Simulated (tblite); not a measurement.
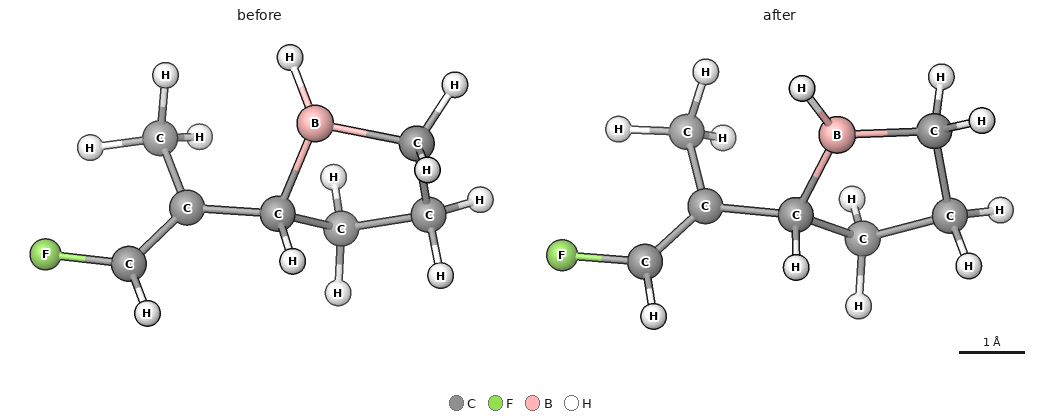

The structure of C$_{7}$H$_{12}$BF before (left) and after (right) a relaxation, at one scale.

A ball-and-stick model, seen at a tilt.

Level of theory: GFN2-xTB geometry optimisation, gas phase in tblite. 

Question: Describe what moved and what it gained.

Answer: The largest move after the best rigid fit is that of an H atom, 1.58 Å. By element the largest moves are H 1.58 Å, B 0.32 Å, C 0.29 Å, F 0.20 Å. Among the contacts that change: C–H 1.138 → 1.086 Å, B–H 1.206 → 1.166 Å, C–C 1.501 → 1.538 Å, B–C 1.605 → 1.571 Å. Among the angles between lasting bonds that change: B–C–H 103.3° → 116.8°, F–C–H 122.2° → 111.3°, C–C–H 116.6° → 107.7°. Groups turn about C–C by about 30°. After 102 geometry steps the energy has fallen by 108.3 kJ/mol. The run took 1.3 s on 1 thread of Arm Neoverse N1 (shared host).
